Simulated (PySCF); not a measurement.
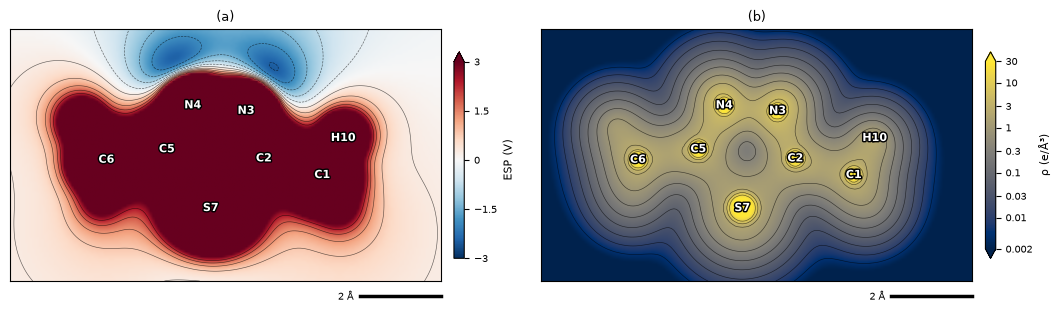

C4H6N2S. (a) electrostatic potential; (b) total electron density on the plane of atoms N4, C5 and C6.

Geometry: GFN2-xTB, normal-mode sample at 300 K.

Level of theory: PySCF, PBE0/pcSseg-1, SCF density, gas phase, non-relativistic.

```xyz
13

C    -2.6827    0.0160    0.4038
C    -1.2050   -0.0706    0.0706
N    -0.6874    0.1896   -1.0524
N     0.6416    0.2123   -1.0990
C     1.2096    0.0584    0.0187
C     2.6881    0.0427    0.3811
S     0.0257   -0.2167    1.3783
H    -3.1199   -0.8138    1.0608
H    -2.9303    0.8816    1.0295
H    -3.1425    0.1423   -0.5388
H     2.7903   -1.1126    0.4996
H     3.3236    0.5044   -0.4233
H     2.7812    0.5236    1.4626
```

### Describe what can be read from this map.

- The plane passes through C, N, S and H nuclei.
- C–N (1.26 Å): the density is about 2.8 e/Å³ at the midpoint.
- N–N (1.33 Å): ρ is about 2.6 e/Å³ halfway.
- C–C (1.52 Å): the density is about 1.6 e/Å³ at the midpoint.
- C–S (1.80 Å): ρ is about 1.3 e/Å³ halfway.
- C–H (1.06 Å): ρ is about 2.1 e/Å³ halfway.
- Outside the dense part of the molecule the potential is most negative (−2.5 V) near N3.

Timing: the PBE0/pcSseg-1 NMR shielding run behind this (13 atoms in its input) took 37 s of wall time on one thread of Arm Neoverse N1, with a peak memory of 0.72 GiB. The host was shared, so the time is rough.
